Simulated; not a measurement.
# BClH2: molecular dynamics, part 2 of 2

Aim: follow the molecule's vibrations and see whether its bonds hold. The start is relaxed first. Runs: 250 steps of 1 fs under a Nosé-Hoover thermostat at 400 K; 250 steps of 0.25 fs at constant energy (fourth-order Milne integrator), with velocities drawn for 1000 K. SMILES of the start: BCl.

RKS CAM-B3LYP-D4/6-31G*.

### 7 Snapshots as a file

Extended XYZ, with forces in eV/Å:

```xyz
4
time_fs=31.0 T=182 dE=0.0607
B    -0.009    0.002   -0.017   -0.866   -0.069    0.766
Cl    0.003    0.000    1.764   -0.276    0.018   -0.745
H     1.067   -0.009   -0.470    0.355    0.022   -0.536
H    -1.071   -0.004   -0.629    0.787    0.029    0.516
4
time_fs=62.0 T=215 dE=0.0613
B    -0.020    0.005   -0.007    1.922   -0.173    0.933
Cl    0.003   -0.001    1.760   -0.329    0.043   -0.430
H     1.105   -0.024   -0.469   -0.744    0.076   -0.106
H    -1.010   -0.007   -0.596   -0.849    0.054   -0.397
4
time_fs=94.0 T=358 dE=0.0416
B    -0.004    0.005    0.034   -0.193   -0.217   -1.473
Cl    0.001   -0.001    1.749   -0.089    0.048    0.625
H     1.064   -0.034   -0.539   -0.478    0.090    0.256
H    -1.067   -0.005   -0.588    0.760    0.080    0.591
4
time_fs=125.0 T=343 dE=0.0744
B     0.015    0.006    0.040   -1.014   -0.223   -0.444
Cl   -0.002    0.000    1.746    0.336    0.059    0.915
H     0.962   -0.045   -0.617    1.079    0.061   -0.206
H    -1.042   -0.007   -0.470   -0.402    0.103   -0.265
4
time_fs=156.0 T=340 dE=0.1258
B     0.012    0.009    0.009    0.792   -0.402   -0.830
Cl   -0.003   -0.001    1.759    0.424    0.075   -0.285
H     1.038   -0.056   -0.733   -1.076    0.201    1.334
H    -1.066   -0.014   -0.475   -0.140    0.126   -0.219
4
time_fs=188.0 T=428 dE=0.1537
B     0.006    0.009   -0.033   -2.705   -0.252    2.373
Cl    0.001   -0.001    1.769    0.105    0.086   -1.181
H     0.969   -0.038   -0.567    2.412    0.028   -1.219
H    -1.070   -0.026   -0.550    0.189    0.138    0.027
4
time_fs=219.0 T=475 dE=0.1657
B    -0.027    0.010   -0.011    1.160   -0.429    0.127
Cl    0.006   -0.001    1.760   -0.430    0.090   -0.468
H     1.161   -0.028   -0.430   -1.684    0.168   -0.113
H    -1.096   -0.043   -0.617    0.954    0.171    0.454
4
time_fs=250.0 T=567 dE=0.1446
B    -0.032    0.006    0.035    0.728   -0.191    0.396
Cl    0.008    0.000    1.743   -0.563    0.054    1.193
H     1.051   -0.005   -0.350    0.840    0.084   -1.099
H    -0.999   -0.042   -0.580   -1.006    0.053   -0.491
```

Reading of run 1. Against a set 400 K the second half averages 470 K with a spread of 159 K. The conserved energy strays from its start by at most 2.27 meV/atom, 10.0 % of the mean kinetic energy, which is poor: the step of 1 fs is too long for the fastest motion. The bonds all hold.

### 8 Run 2

250 steps of 0.25 fs at constant energy (fourth-order milne integrator), with velocities drawn for 1000 K, starting from the last frame of an earlier run, with new velocities.

input.yaml reads:

```yaml
crystal:
  periodic: [false, false, false]
  atoms:
    - { symbol: B, position_ang: [-0.031702, 0.005798, 0.034748] }
    - { symbol: Cl, position_ang: [0.008193, -0.000435, 1.74315] }
    - { symbol: H, position_ang: [1.051021, -0.005185, -0.350453] }
    - { symbol: H, position_ang: [-0.999173, -0.041675, -0.580409] }
basis:
  gaussian: { orbitals: "6-31G*" }
hamiltonian:
  xc: cam_b3lyp
  dispersion: d4
md:
  timestep: 0.25
  n_steps: 250
  ensemble: nve_milne
  temperature: 1000.0
  initial_velocities: maxwell_boltzmann
  seed: 370589
```

On the command line:

```sh
$ dft run input.yaml --threads 1 --pin off --max-ram 2048MiB --backend cpu --events-out ev --progress --plain --runs-dir out
```

The program printed, shortened:

```text
Warning: RAYON_NUM_THREADS=1 ignored (pool sized by the plan → 1); use --threads N
[...]
Functional definition: CAM-B3LYP
[...]
419 factors; integrals over basis functions are off by at most 4.4e-4 eV
136 factors; integrals over basis functions are off by at most 2.0e-6 eV
[...]
mean field -13231.12874806 eV, -486.2350131099 hartree, gradient 4.0e-5 eV, S^2 0.000000; 0 other end points of the search recorded, 0 dependent functions left out
[...]
reference -13231.12882992 eV, -486.2350161182 hartree; 12, 12 occupied and 26, 26 virtual orbitals, 419 factors
md step     0: t =     0.00 fs  T =  1000.0 K  F+E_penalty+E_count = -13231.16178548 eV  E_kin = 0.258520 eV  conserved = -13230.90326548 eV  (21 SCF iters)
[...]
md step    18: t =     4.50 fs  T =  1070.6 K  F+E_penalty+E_count = -13231.18005544 eV  E_kin = 0.276780 eV  conserved = -13230.90327588 eV  (24 SCF iters)
[...]
md step    36: t =     9.00 fs  T =   822.6 K  F+E_penalty+E_count = -13231.11593424 eV  E_kin = 0.212656 eV  conserved = -13230.90327873 eV  (24 SCF iters)
[...]
md step    54: t =    13.50 fs  T =   348.6 K  F+E_penalty+E_count = -13230.99340925 eV  E_kin = 0.090123 eV  conserved = -13230.90328586 eV  (20 SCF iters)
[...]
md step    72: t =    18.00 fs  T =   617.1 K  F+E_penalty+E_count = -13231.06282044 eV  E_kin = 0.159545 eV  conserved = -13230.90327558 eV  (21 SCF iters)
md step    73: t =    18.25 fs  T =   624.6 K  F+E_penalty+E_count = -13231.06476617 eV  E_kin = 0.161484 eV  conserved = -13230.90328226 eV  (20 SCF iters)
```

### 9 The log goes on: dynamics from the last frame of an earlier run

The log, continued, shortened:

```text
md step    74: t =    18.50 fs  T =   634.7 K  F+E_penalty+E_count = -13231.06736572 eV  E_kin = 0.164084 eV  conserved = -13230.90328166 eV  (20 SCF iters)
[...]
md step    98: t =    24.50 fs  T =  1300.4 K  F+E_penalty+E_count = -13231.23946054 eV  E_kin = 0.336182 eV  conserved = -13230.90327836 eV  (24 SCF iters)
[...]
md step   122: t =    30.50 fs  T =   539.2 K  F+E_penalty+E_count = -13231.04268052 eV  E_kin = 0.139399 eV  conserved = -13230.90328158 eV  (21 SCF iters)
[...]
md step   146: t =    36.50 fs  T =   962.8 K  F+E_penalty+E_count = -13231.15216934 eV  E_kin = 0.248890 eV  conserved = -13230.90327921 eV  (25 SCF iters)
[...]
md step   169: t =    42.25 fs  T =  1145.8 K  F+E_penalty+E_count = -13231.19948640 eV  E_kin = 0.296202 eV  conserved = -13230.90328436 eV  (24 SCF iters)
md step   170: t =    42.50 fs  T =  1098.7 K  F+E_penalty+E_count = -13231.18731870 eV  E_kin = 0.284038 eV  conserved = -13230.90328107 eV  (24 SCF iters)
```

### 10 The log goes on: dynamics from the last frame of an earlier run

The log, continued, shortened:

```text
md step   171: t =    42.75 fs  T =  1046.5 K  F+E_penalty+E_count = -13231.17380334 eV  E_kin = 0.270530 eV  conserved = -13230.90327335 eV  (24 SCF iters)
[...]
md step   191: t =    47.75 fs  T =   953.5 K  F+E_penalty+E_count = -13231.14977115 eV  E_kin = 0.246492 eV  conserved = -13230.90327943 eV  (24 SCF iters)
[...]
md step   211: t =    52.75 fs  T =   548.3 K  F+E_penalty+E_count = -13231.04502571 eV  E_kin = 0.141741 eV  conserved = -13230.90328425 eV  (21 SCF iters)
[...]
md step   231: t =    57.75 fs  T =   550.8 K  F+E_penalty+E_count = -13231.04567099 eV  E_kin = 0.142392 eV  conserved = -13230.90327945 eV  (20 SCF iters)
[...]
md step   249: t =    62.25 fs  T =  1184.5 K  F+E_penalty+E_count = -13231.20951493 eV  E_kin = 0.306229 eV  conserved = -13230.90328616 eV  (24 SCF iters)
[...]
md step   250: t =    62.50 fs  T =  1096.0 K  F+E_penalty+E_count = -13231.18661645 eV  E_kin = 0.283339 eV  conserved = -13230.90327739 eV  (22 SCF iters)
Total energy: -13231.18670007 eV, -486.2371428071 hartree
Atom 0 at    -0.023481     0.001518    -0.021192 Å, force     2.625118    -0.033938     1.715160 eV/Å
Atom 1 at     0.004335     0.000381     1.766669 Å, force    -0.275813     0.026055    -1.005988 eV/Å
Atom 2 at     1.064308     0.020210    -0.537330 Å, force    -0.348397     0.050914     0.121554 eV/Å
Atom 3 at    -0.964961    -0.049869    -0.620745 Å, force    -2.000908    -0.043031    -0.830727 eV/Å
Dipole moment:    -0.028702     0.004106    -0.211916 e Å
```

Run time: 5.1 min. Hardware: 1 thread of Arm Neoverse N1, shared host; peak memory 0.082 GiB.

### 11 Frames and traces

One step in 10; energies are changes from step 0:

```
time (fs)  T (K)  potential energy change (meV/atom)  total energy change (meV/atom)
      0.0   1000                                 0.0                            0.00
      2.5   1045                                -2.9                            0.00
      5.0   1056                                -3.6                            0.00
      7.5    965                                 2.3                            0.00
     10.0    699                                19.4                            0.00
     12.5    511                                31.6                            0.00
     15.0    353                                41.8                            0.00
     17.5    605                                25.5                            0.00
     20.0    774                                14.6                            0.00
     22.5   1218                               -14.1                            0.00
     25.0   1179                               -11.6                            0.00
     27.5    797                                13.1                            0.00
     30.0    645                                22.9                            0.00
     32.5    283                                46.3                            0.00
     35.0    753                                15.9                            0.00
     37.5    799                                13.0                           -0.01
     40.0   1002                                -0.1                            0.00
     42.5   1099                                -6.4                            0.00
     45.0    659                                22.0                            0.00
     47.5    914                                 5.5                            0.00
     50.0    560                                28.4                            0.00
     52.5    463                                34.7                            0.00
     55.0    744                                16.5                            0.00
     57.5    520                                31.0                            0.00
     60.0   1244                               -15.8                            0.00
     62.5   1096                                -6.2                            0.00
```

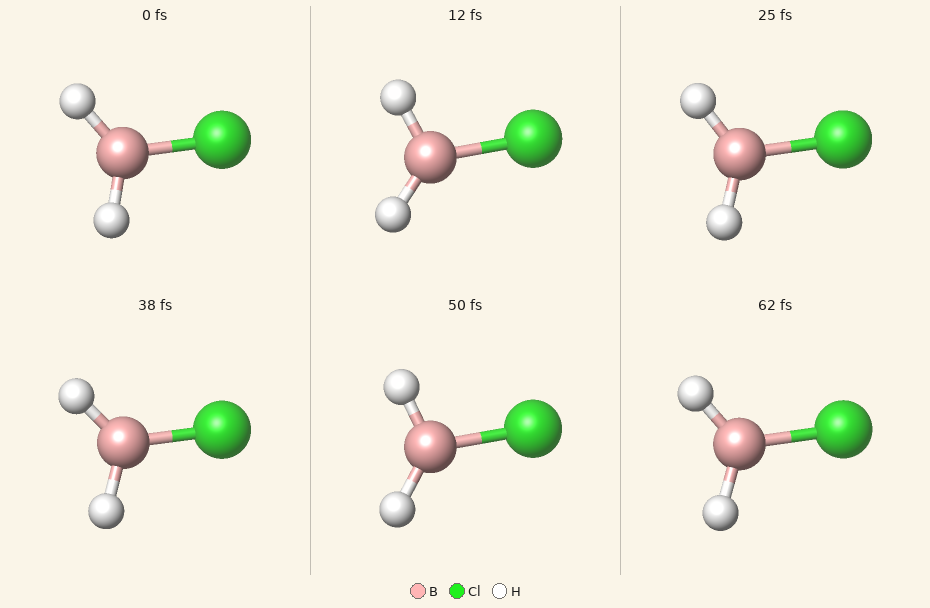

Six frames of the run, seen from a chosen angle. Sticks join atoms within a bonding distance in each frame.

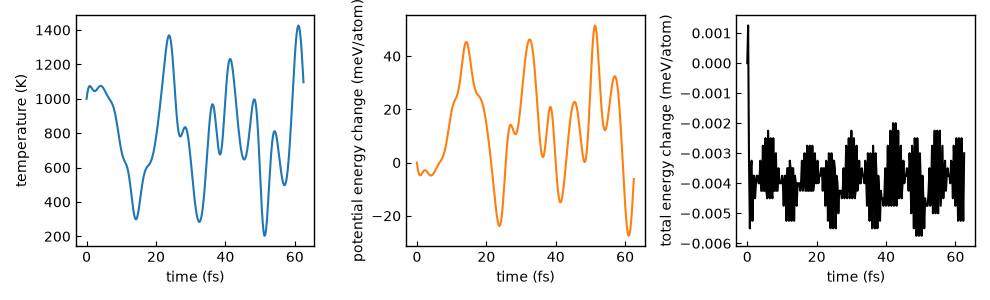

Time series of the run, each on its own scale.

### 12 Frames from the trajectory

Positions (Å) and forces (eV/Å):

```xyz
4
time_fs=7.8 T=950 dE=0.0128
B     0.024    0.004    0.009   -2.270   -0.221   -0.540
Cl   -0.003    0.000    1.757    0.536    0.048   -0.136
H     1.000    0.007   -0.687   -0.073    0.057    0.450
H    -1.171   -0.041   -0.443    1.806    0.116    0.226
4
time_fs=15.5 T=425 dE=0.1486
B     0.027   -0.006   -0.016    1.080    0.288    0.075
Cl   -0.006    0.000    1.769    0.759   -0.042   -0.985
H     0.943    0.054   -0.872   -0.456   -0.146    1.633
H    -1.038   -0.004   -0.416   -1.383   -0.100   -0.723
4
time_fs=23.5 T=1360 dE=-0.0932
B    -0.005   -0.004   -0.022   -1.145    0.114    1.539
Cl    0.003    0.000    1.765   -0.030   -0.042   -0.899
H     1.014    0.046   -0.538    1.084   -0.011   -0.641
H    -1.066   -0.015   -0.561    0.091   -0.061    0.001
4
time_fs=31.2 T=394 dE=0.1567
B    -0.039    0.005    0.025    0.094   -0.299   -1.224
Cl    0.010    0.000    1.749   -0.914    0.035    0.744
H     1.126    0.012   -0.292   -0.644    0.077   -0.926
H    -1.069   -0.064   -0.739    1.464    0.187    1.406
4
time_fs=39.0 T=727 dE=0.0706
B    -0.030    0.003    0.051    3.687   -0.035   -0.405
Cl    0.005    0.000    1.743   -0.296    0.037    1.264
H     1.062    0.015   -0.512   -0.661    0.069    0.393
H    -0.925   -0.051   -0.581   -2.729   -0.071   -1.253
4
time_fs=47.0 T=821 dE=0.0462
B     0.035   -0.005    0.012   -3.486    0.081    0.180
Cl   -0.005    0.001    1.756    0.639   -0.027   -0.062
H     0.931    0.052   -0.697    1.324   -0.006   -0.311
H    -1.147   -0.021   -0.436    1.524   -0.049    0.194
4
time_fs=54.8 T=777 dE=0.0577
B     0.028   -0.006   -0.035   -1.427    0.230    0.882
Cl   -0.005    0.001    1.769    0.680   -0.038   -1.079
H     1.032    0.062   -0.720   -0.549   -0.128    0.617
H    -1.161   -0.020   -0.381    1.296   -0.064   -0.420
4
time_fs=62.5 T=1096 dE=-0.0248
B    -0.024    0.002   -0.021    2.625   -0.034    1.715
Cl    0.004    0.000    1.767   -0.276    0.026   -1.006
H     1.064    0.020   -0.537   -0.348    0.051    0.122
H    -0.965   -0.050   -0.621   -2.001   -0.043   -0.831
```

On run 2: The temperature starts at 1000 K and averages 775 K in the second half, where it ranges from 203 to 1426 K. The total energy strays from its start by at most 0.01 meV/atom, under 0.1 % of the mean kinetic energy, so a step of 0.25 fs is short enough over this time. No bond forms or breaks.

### 13 What came out

This closing draws on all 2 parts.

| quantity | value |
| --- | --- |
| relaxation of the start | 4 moves, 0.162 eV lower |
| run 1: length | 250 steps of 1 fs |
| run 1: temperature, first and last step | 400 and 567 K |
| run 1: temperature, second half | mean 470 K, from 89 to 857 K |
| run 1: potential energy, second half | +32 meV/atom from this run's first step |
| run 1: largest change of the conserved energy | 2.27 meV/atom |
| run 1: bonds formed or broken | 0 |
| run 2: length | 250 steps of 0.25 fs |
| run 2: temperature, first and last step | 1000 and 1096 K |
| run 2: temperature, second half | mean 775 K, from 203 to 1426 K |
| run 2: potential energy, second half | +15 meV/atom from this run's first step |
| run 2: largest change of the total energy | 0.01 meV/atom |
| run 2: bonds formed or broken | 0 |

What this shows: Mean temperatures of the second halves: 470 K, 775 K. No bond formed or broke in any run. Averages from a run of 62 fs with 4 atoms are rough. The nuclei move classically, without zero-point motion, which matters most for hydrogen.
